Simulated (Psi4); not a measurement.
**C4H8 (methylcyclopropane) at OMP2/def2-SVP (density fitting for correlation)**

Aim: the vertical ionisation energy of C4H8 (methylcyclopropane) at OMP2/def2-SVP (density fitting for correlation), from 2 runs. 

The calculation is run with Psi4 1.11.

1 further run of the same task is left out (it didn't finish).

### 1 The system as given

C4H8 has 12 atoms, charge 0, and is taken as a singlet. SMILES: `CC1CC1`. Geometry: relaxed at PBE0-D4/def2-TZVP.

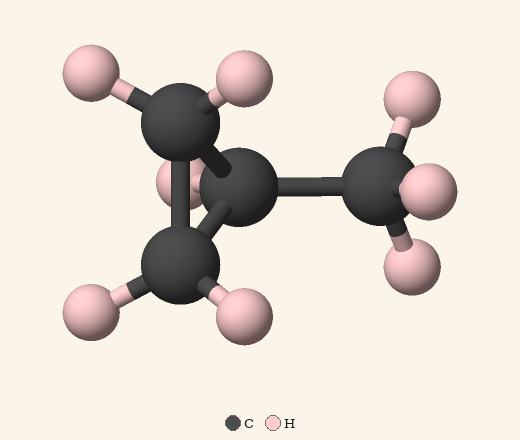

The structure, seen from a chosen angle (carbon dark grey, hydrogen pink).

### 2 A single-point energy at OMP2/def2-SVP (density fitting for correlation)

run.py reads:

```python
import numpy as np
from ase.calculators.psi4 import Psi4
from ase import Atoms

a = Atoms(['C', 'C', 'C', 'C', 'H', 'H', 'H', 'H', 'H', 'H', 'H', 'H'], positions=[
    [-0.930100, 1.036200, -0.440400],
    [-0.402900, -0.134500, 0.337700],
    [1.045700, -0.195600, 0.710600],
    [0.495500, -1.131900, -0.325100],
    [-1.829400, 0.769600, -1.002800],
    [-1.181000, 1.872900, 0.217600],
    [-0.184100, 1.390700, -1.157200],
    [-1.092100, -0.541300, 1.071500],
    [1.317400, -0.603500, 1.676300],
    [1.683100, 0.612900, 0.371600],
    [0.763100, -0.952500, -1.360100],
    [0.391900, -2.178100, -0.065700],
])
calc = Psi4(atoms=a, method='omp2', basis='def2-SVP', memory='1600MB', num_threads=1, charge=0, multiplicity=1, label='calc')
calc.psi4.set_options({'puream': True, 'e_convergence': 1e-09, 'd_convergence': 1e-08, 'scf_type': 'pk', 'num_frozen_docc': 4})
a.calc = calc

print(f'energy: {a.get_potential_energy():.6f} eV')
```

The run is started by

```console
$ python run.py
```

calc.dat:

```text
[...]
  Running in c1 symmetry.
[...]
  Nuclear repulsion =  124.789240527164395
[...]
  Multiplicity = 1
[...]
  Nalpha       = 16
  Nbeta        = 16
[...]
    Number of basis functions: 96
[...]
   @RHF iter   1:  -155.87428352297690   -1.67071e-01   4.26742e-03 DIIS/ADIIS
[...]
   @RHF iter  11:  -155.98708485680973   -1.70530e-12   2.20575e-09 DIIS
[...]
    Orbital Energies [Eh]
    ---------------------
    Doubly Occupied:
       1A    -11.227867     2A    -11.223164     3A    -11.222591
       4A    -11.220359     5A     -1.137631     6A     -0.952777
       7A     -0.809820     8A     -0.768626     9A     -0.667580
      10A     -0.617239    11A     -0.565837    12A     -0.542710
      13A     -0.509577    14A     -0.495131    15A     -0.415085
      16A     -0.404254
[...]
  @RHF Final Energy:  -155.98708485680973
   => Energetics <=
    Nuclear Repulsion Energy =            124.7892405271643952
    One-Electron Energy =                -455.9921522524799684
    Two-Electron Energy =                 175.2158268685058431
    Total Energy =                       -155.9870848568097301
[...]
 Multipole Moments:
 ------------------------------------------------------------------------------------
     Multipole            Electronic (a.u.)      Nuclear  (a.u.)        Total (a.u.)
 ------------------------------------------------------------------------------------
 L = 1.  Multiply by 2.5417464519 to convert [e a0] to [Debye]
 Dipole X            :          0.3923120           -0.4394498           -0.0471378
 Dipole Y            :         -0.9630015            0.9810767            0.0180752
 Dipole Z            :          0.6623591           -0.6536765            0.0086826
 Magnitude           :                                                    0.0512257
[...]
	Warning: cc_lambda option is changed to TRUE
	For this residual convergence, default PCG convergence is:     1.00e-07
[...]
	DF-MP2 Total Energy (a.u.)         :  -156.55375641371870
[...]
	DF-MP2 Total Energy (a.u.)         :  -156.55740940497100
[...]
	DF-OMP2 Total Energy (a.u.)        :  -156.55740940497117
[...]
```

Standard output:

```text
energy: -4260.144102 eV
```

Run time: 20 s. Hardware: 1 thread of Intel Xeon Platinum 8375C at 2.90GHz (Ice Lake), shared host; peak memory 0.36 GiB.

### 3 The doublet cation

calc.py reads:

```python
import psi4

psi4.set_memory(1600000000)
psi4.set_num_threads(1)
psi4.core.set_output_file('psi4.out', False)

mol = psi4.geometry("""
1 2
C     -0.930100     1.036200    -0.440400
C     -0.402900    -0.134500     0.337700
C      1.045700    -0.195600     0.710600
C      0.495500    -1.131900    -0.325100
H     -1.829400     0.769600    -1.002800
H     -1.181000     1.872900     0.217600
H     -0.184100     1.390700    -1.157200
H     -1.092100    -0.541300     1.071500
H      1.317400    -0.603500     1.676300
H      1.683100     0.612900     0.371600
H      0.763100    -0.952500    -1.360100
H      0.391900    -2.178100    -0.065700
units angstrom
symmetry c1
""")

psi4.set_options({
    'basis': 'def2-SVP',
    'reference': 'uhf',
    'puream': True,
    'e_convergence': 1e-09,
    'd_convergence': 1e-08,
    'scf_type': 'pk',
    'num_frozen_docc': 4,
    'maxiter': 200,
})

e = psi4.energy("omp2")
print(f'total energy {e:.8f} hartree = {e * 27.211386:.5f} eV')
```

The run is started by

```console
$ python calc.py
```

psi4.out:

```text
[...]
  Running in c1 symmetry.
[...]
  Nuclear repulsion =  124.789240527164395
[...]
  Multiplicity = 2
[...]
  Nalpha       = 16
  Nbeta        = 15
[...]
    Number of basis functions: 96
[...]
   @UHF iter   1:  -155.54635448726606    1.60858e-01   3.20369e-03 DIIS/ADIIS
[...]
   @UHF iter  20:  -155.63916453330822    9.65485e-11   4.83719e-09 DIIS
[...]
   @S^2 Observed:                7.581124914E-01
[...]
    Orbital Energies [Eh]
    ---------------------
    Alpha Occupied:
       1A    -11.547005     2A    -11.510049     3A    -11.509407
       4A    -11.438268     5A     -1.452037     6A     -1.196561
       7A     -1.093726     8A     -1.040501     9A     -0.940371
      10A     -0.884142    11A     -0.815803    12A     -0.776969
      13A     -0.770723    14A     -0.744052    15A     -0.707644
      16A     -0.690420
    Alpha Virtual:
      17A     -0.013236    18A      0.005331    19A      0.037263
      20A      0.040121    21A      0.045126    22A      0.072263
      23A      0.094985    24A      0.095363    25A      0.112277
[...]
  @UHF Final Energy:  -155.63916453330822
   => Energetics <=
    Nuclear Repulsion Energy =            124.7892405271643952
    One-Electron Energy =                -447.6521516924502180
    Two-Electron Energy =                 167.2237466319776047
    Total Energy =                       -155.6391645333082181
  UHF NO Occupations:
  HONO-2 :   14  A 1.9989757
  HONO-1 :   15  A 1.9984834
[...]
 Multipole Moments:
 ------------------------------------------------------------------------------------
     Multipole            Electronic (a.u.)      Nuclear  (a.u.)        Total (a.u.)
 ------------------------------------------------------------------------------------
 L = 1.  Multiply by 2.5417464519 to convert [e a0] to [Debye]
 Dipole X            :          0.5522464           -0.4394498            0.1127966
 Dipole Y            :         -1.2443626            0.9810767           -0.2632860
 Dipole Z            :          0.8318605           -0.6536765            0.1781839
 Magnitude           :                                                    0.3373308
[...]
	Warning: cc_lambda option is changed to TRUE
	For this residual convergence, default PCG convergence is:     1.00e-07
[...]
	DF-SCS-MP2 Total Energy (a.u.)     :  -156.17527451160419
	DF-SOS-MP2 Total Energy (a.u.)     :  -156.17587791285598
[...]
	DF-SCS-OMP2 Total Energy (a.u.)    :  -156.18045365821507
	DF-SOS-OMP2 Total Energy (a.u.)    :  -156.13772811618560
	DF-SCS(N)-OMP2 Total Energy (a.u.) :  -155.85628165675274
[...]
	DF-OMP2 Total Energy (a.u.)        :  -156.18139852207057
[...]
```

On the terminal:

```text
total energy -156.18139852 hartree = -4249.91232 eV
```

It took 64 s on 1 thread of Intel Xeon Platinum 8375C at 2.90GHz (Ice Lake), shared host; peak memory 0.35 GiB.

### 4 Summary of results

At OMP2/def2-SVP (density fitting for correlation), 4 core orbitals frozen:

| quantity | value |
| --- | --- |
| singlet C4H8: total energy | -156.55741 Eh |
| singlet C4H8: HOMO energy (Hartree–Fock orbitals) | -11.00 eV |
| singlet C4H8: LUMO energy (Hartree–Fock orbitals) | 5.04 eV |
| singlet C4H8: HOMO–LUMO gap (Hartree–Fock orbitals) | 16.05 eV |
| singlet C4H8: correlation energy (4 core orbitals frozen) | -570.3 mEh |
| doublet cation: total energy | -156.18140 Eh |
| doublet cation: HOMO energy (Hartree–Fock orbitals) (highest over α and β) | -18.03 eV |
| doublet cation: LUMO energy (Hartree–Fock orbitals) (lowest over α and β) | -7.96 eV |
| doublet cation: correlation energy (4 core orbitals frozen) | -542.2 mEh |
| doublet cation: ⟨S²⟩ of the reference determinant | 0.758 |
| vertical ionisation energy (to the doublet cation) | 10.232 eV |

**Reading.** Removing an electron at fixed nuclei costs 10.23 eV (987 kJ/mol).
